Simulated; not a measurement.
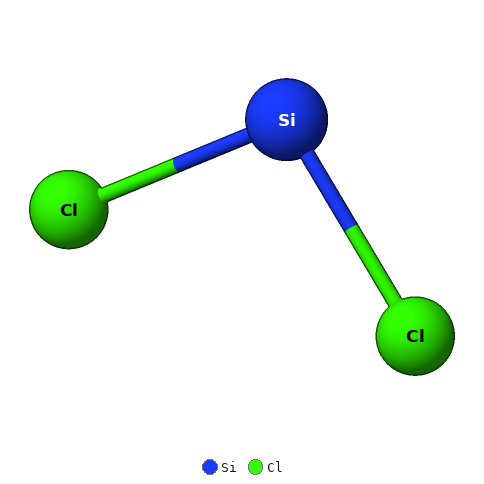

Harmonic vibrations computed with RKS PBE0-D4/def2-TZVP at a stationary point of the same level.

**Is this a minimum or a saddle point?**

A minimum: no imaginary frequency, and the lowest mode lies at 198 cm⁻¹.

**List the wavenumbers.**

3 modes: 198, 515, 520 cm⁻¹.

Time and hardware: a run of the PBE0-D4/def2-TZVP vibrational analysis behind this (3 atoms in its input) needed 10 s of wall time on 2 threads of AMD EPYC 7R13. The host was shared with other jobs. The program was a development build.
